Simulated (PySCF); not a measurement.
# C₄H₈ClNSi: a tour of settings, part 2 of 2

PySCF 2.14.0. Atoms count from 0.

### 5 NMR shieldings: LDA/6-31G*

Job settings and geometry (Å):

```
{"job": {"kind": "nmr", "xc": "LDA", "basis": "6-31G*", "pop": true, "scf": {"aux": "def2-qzvpp-jkfit"}}, "charge": 0, "multiplicity": 1}
C      0.431747     1.015547    -1.170704
C     -0.139052    -0.260737    -0.556987
C      0.950782    -0.994950     0.245577
C      1.426960    -0.200166     1.346590
N      1.798969     0.443591     2.215442
Si    -1.693899     0.100317     0.503503
Cl    -2.335953    -1.658552     1.256082
H      1.280921     0.790688    -1.815673
H      0.769124     1.696393    -0.391984
H     -0.321935     1.524679    -1.766653
H     -0.424257    -0.930500    -1.377709
H      0.560984    -1.934988     0.647413
H      1.805154    -1.225607    -0.400288
H     -2.736999     0.644250    -0.363340
H     -1.376959     0.998026     1.606818
```

Method: GIAO LDA/6-31G* NMR shielding, non-relativistic, gas phase.

The program printed:

```text
final grid: 122472 points
cycle   1  E = -956.9963572933  dE =  6.001e-01  |g| = 6.064e-01  |ddm| = 3.766e+00
cycle   2  E = -956.7461596021  dE =  2.502e-01  |g| = 1.174e+00  |ddm| = 1.941e+00
cycle   3  E = -957.0579869113  dE = -3.118e-01  |g| = 4.107e-01  |ddm| = 1.356e+00
cycle   4  E = -957.0957104266  dE = -3.772e-02  |g| = 6.751e-02  |ddm| = 3.596e-01
cycle   5  E = -957.0967512184  dE = -1.041e-03  |g| = 2.388e-02  |ddm| = 9.979e-02
cycle   6  E = -957.0968942224  dE = -1.430e-04  |g| = 6.739e-03  |ddm| = 3.318e-02
cycle   7  E = -957.0969062124  dE = -1.199e-05  |g| = 1.519e-03  |ddm| = 9.060e-03
cycle   8  E = -957.0969068439  dE = -6.315e-07  |g| = 2.667e-04  |ddm| = 2.184e-03
cycle   9  E = -957.0969068635  dE = -1.966e-08  |g| = 7.520e-05  |ddm| = 4.541e-04
cycle  10  E = -957.0969068650  dE = -1.449e-09  |g| = 2.503e-05  |ddm| = 1.061e-04
cycle  11  E = -957.0969068651  dE = -1.598e-10  |g| = 5.084e-06  |ddm| = 3.063e-05
converged SCF energy = -957.0969068651

GIAO shielding tensors (ppm)
atom      isotropic    diamagn.    paramagn.     s11        s22        s33       span
  0 C      180.301     249.781     -69.480    167.139    176.153    197.611     30.472
  1 C      168.329     243.184     -74.855    162.554    164.743    177.692     15.138
  2 C      174.349     251.550     -77.201    161.982    174.712    186.353     24.371
  3 C       87.641     256.126    -168.485    -14.363     -9.836    287.121    301.484
  4 N        2.422     346.806    -344.383   -151.999   -143.935    303.201    455.200
  5 Si     382.087     883.026    -500.940    337.890    379.713    428.657     90.767
  6 Cl    1018.972    1147.455    -128.483    962.489   1010.949   1083.478    120.990
  7 H       30.812      30.317       0.496     26.568     28.171     37.698     11.130
  8 H       30.361      31.707      -1.346     26.282     29.497     35.305      9.024
  9 H       30.813      30.224       0.589     25.674     29.185     37.581     11.907
 10 H       30.268      29.516       0.752     26.628     28.466     35.709      9.080
 11 H       28.928      28.510       0.418     24.850     28.413     33.522      8.672
 12 H       29.601      28.278       1.323     24.867     28.188     35.747     10.880
 13 H       26.497      29.333      -2.836     21.965     25.689     31.836      9.871
 14 H       26.200      30.651      -4.451     22.791     25.117     30.693      7.902
```

Run time: 15 s. Hardware: 1 thread of AMD EPYC 7R13, shared host; peak memory 0.56 GiB.

The references, computed at this level on geometries of the same kind, shield at (ppm): 1H TMS 31.89, 13C TMS 193.7, 29Si TMS 401.5, 15N NH3 265.1. Their shielding less the atom's gives the shift. The references are single molecules in the gas phase, so shifts against H2O, NH3, PH3, H3PO4 or CFCl3 are not on the usual liquid scales and can be off by tens of ppm. Atoms listed in one row are averaged.

| atoms | environment | σ (ppm) | δ (ppm) |
| --- | --- | --- | --- |
| C3 | nitrile carbon | 87.6 | 106.0 |
| C1 | sp3 CH bonded to Si | 168.3 | 25.3 |
| C2 | sp3 CH2 α to a nitrile | 174.3 | 19.3 |
| C0 | methyl carbon | 180.3 | 13.4 |
| H14 | hydrogen on a silicon bonded to C, Cl | 26.20 | 5.69 |
| H13 | hydrogen on a silicon bonded to C, Cl | 26.50 | 5.39 |
| H11 | hydrogen on an sp3 CH2 α to a nitrile | 28.93 | 2.96 |
| H12 | hydrogen on an sp3 CH2 α to a nitrile | 29.60 | 2.29 |
| H10 | hydrogen on an sp3 CH bonded to Si | 30.27 | 1.62 |
| H7, H8, H9 | hydrogen on a methyl carbon | 30.66 | 1.23 |
| N4 | nitrile nitrogen | 2.4 | 262.7 |
| Si5 | silicon bonded to C, Cl, 2 H | 382.1 | 19.4 |
| Cl6 | chlorine bonded to Si | 1019 | – |

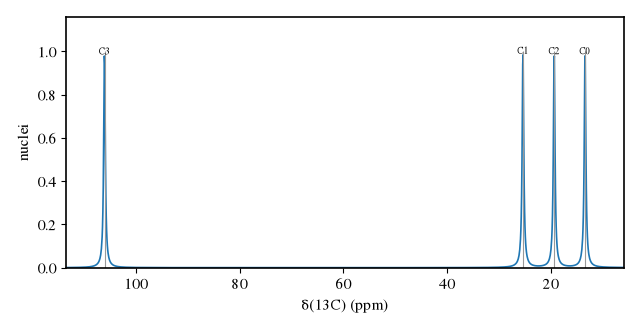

13C lines at the computed shifts, without couplings. Lines are broadened to a width of 0.37 ppm (Lorentzian).

Charges from the same density, by scheme (e):

| atoms | Mulliken | IAO | Hirshfeld | ESP fit |
| --- | --- | --- | --- | --- |
| C0 | -0.56 | -0.45 | -0.11 | -0.50 |
| C1 | -0.28 | -0.35 | -0.09 | 0.17 |
| C2 | -0.43 | -0.32 | -0.03 | -0.51 |
| C3 | 0.18 | 0.12 | 0.07 | 0.46 |
| N4 | -0.26 | -0.23 | -0.22 | -0.47 |
| Si5 | 0.26 | 0.66 | 0.27 | 0.05 |
| Cl6 | -0.19 | -0.29 | -0.12 | -0.14 |

Mulliken charges:

C0 -0.56; C1 -0.28; C2 -0.43; C3 0.18; N4 -0.26; Si5 0.26; Cl6 -0.19; H7 0.19; H8 0.21; H9 0.19; H10 0.20; H11 0.23; H12 0.22; H13 0.00; H14 0.03

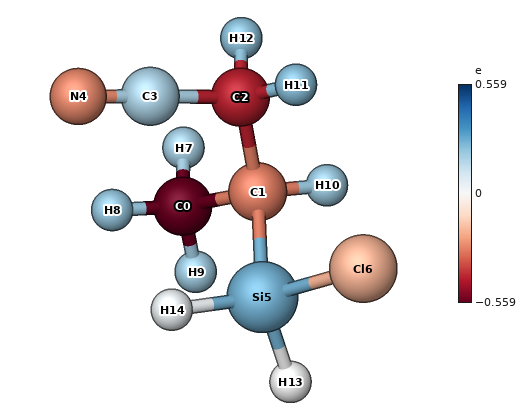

Mulliken charges, as colours on the atoms.

Mayer bond orders: C0–C1 1.02, C1–C2 0.99, C2–C3 1.05, C3–N4 3.04, C1–Si5 0.91, Si5–Cl6 1.06.

### 6 Spin-spin couplings: PW91/def2-SVP

Same as in step 5 but for these lines:

```diff
@@ -1,2 +1,2 @@
-{"job": {"kind": "nmr", "xc": "LDA", "basis": "6-31G*", "pop": true, "scf": {"aux": "def2-qzvpp-jkfit"}}, "charge": 0, "multiplicity": 1}
+{"job": {"kind": "j", "xc": "PW91", "basis": "def2-SVP", "scf": {"max_cycle": 87}}, "charge": 2, "multiplicity": 1}
 C      0.431747     1.015547    -1.170704
```

With the program's defaults for keys left out, this is: PW91/def2-SVP indirect spin-spin coupling, non-relativistic, gas phase.

The program printed:

```text
final grid: 122472 points
cycle   1  E = -960.0771773197  dE =  1.563e+00  |g| = 6.970e-01  |ddm| = 4.140e+00
cycle   2  E = -957.4040544312  dE =  2.673e+00  |g| = 2.600e+00  |ddm| = 3.251e+00
cycle   3  E = -959.8230882749  dE = -2.419e+00  |g| = 1.039e+00  |ddm| = 2.730e+00
cycle   4  E = -959.8812924486  dE = -5.820e-02  |g| = 7.436e-01  |ddm| = 2.010e+00
cycle   5  E = -959.8614207289  dE =  1.987e-02  |g| = 7.595e-01  |ddm| = 1.906e+00
cycle   6  E = -960.1565447351  dE = -2.951e-01  |g| = 4.487e-01  |ddm| = 1.793e+00
cycle   7  E = -960.1365766669  dE =  1.997e-02  |g| = 4.201e-01  |ddm| = 1.683e+00
cycle   8  E = -960.2107285730  dE = -7.415e-02  |g| = 2.966e-01  |ddm| = 1.753e+00
cycle   9  E = -960.2338021479  dE = -2.307e-02  |g| = 1.964e-01  |ddm| = 8.627e-01
cycle  10  E = -960.1477970736  dE =  8.601e-02  |g| = 3.751e-01  |ddm| = 1.633e+00
[... 67 cycles left out ...]
cycle  78  E = -960.2368291617  dE = -6.497e-02  |g| = 1.304e-01  |ddm| = 8.032e-01
cycle  79  E = -960.1439430142  dE =  9.289e-02  |g| = 3.932e-01  |ddm| = 1.518e+00
cycle  80  E = -960.2149728537  dE = -7.103e-02  |g| = 2.963e-01  |ddm| = 1.981e+00
cycle  81  E = -960.2478750521  dE = -3.290e-02  |g| = 7.560e-02  |ddm| = 8.081e-01
cycle  82  E = -960.1333590805  dE =  1.145e-01  |g| = 4.055e-01  |ddm| = 1.910e+00
cycle  83  E = -960.2075953571  dE = -7.424e-02  |g| = 2.392e-01  |ddm| = 8.161e-01
cycle  84  E = -960.2356257184  dE = -2.803e-02  |g| = 1.346e-01  |ddm| = 5.785e-01
cycle  85  E = -960.2407299408  dE = -5.104e-03  |g| = 1.086e-01  |ddm| = 2.194e-01
cycle  86  E = -960.0264788848  dE =  2.143e-01  |g| = 6.405e-01  |ddm| = 1.849e+00
cycle  87  E = -960.2039759972  dE = -1.775e-01  |g| = 2.618e-01  |ddm| = 1.235e+00
SCF not converged, last energy = -960.2039759972
```

It took 93 s on 1 thread of AMD EPYC 7R13, shared host; peak memory 0.5 GiB.

Why it failed: After 87 cycles the gradient is still 2.6e-01. Besides, the charge was set to +2 in this input. Cure: restore the charge. Numbers printed on the way are no properties of the molecule.

### 7 What came out

This closing draws on all 2 parts.

| quantity | value |
| --- | --- |
| largest coupling of the table (PW91/6-311G**) | 1J(Si,H) Si5–H14, -200.7 Hz |
| lowest singlet (PBE0/def2-SVPD) | 7.31 eV (170 nm), f = 0.005 |
| brightest single state of those computed | state 6, 8.12 eV, f = 0.015 |
| 13C shifts against TMS (LDA/6-31G*) | 106.0, 25.3, 19.3, 13.4 ppm |
| 1H shifts against TMS (LDA/6-31G*, means over atoms taken as alike) | 5.69, 5.39, 2.96, 2.29, 1.62, 1.23 ppm |
| 15N shifts against NH3 (LDA/6-31G*) | 262.7 ppm |
| 29Si shifts against TMS (LDA/6-31G*) | 19.4 ppm |
| shieldings of Cl (LDA/6-31G*) | Cl6 1019.0 ppm |
| property runs in this session | 5, of which 1 failed and 1 gave unsound results |

What this shows: Single values in the summary come from the first sound run of each kind (PW91/6-311G**; LDA/6-31G*; PBE0/def2-SVPD), which need not be the best level. Of the pairs tabulated at PW91/6-311G**, Si5–H14 couples most strongly (-200.7 Hz; Fermi contact -201.3 Hz). Couplings across rotatable bonds belong to this one conformer; where others are populated, the observed values are averages. The lowest singlet, at 7.31 eV, is HOMO→LUMO 0.88, HOMO→LUMO+1 0.09 and is weak; of the 6 states computed, the strongest absorption comes from state 6 at 8.12 eV (the last computed, so partners may be missing). At LDA/6-31G*: Shielding is most anisotropic at N4 (span 455 ppm, paramagnetic term -344 ppm). Couplings from bases without tight functions are rough.
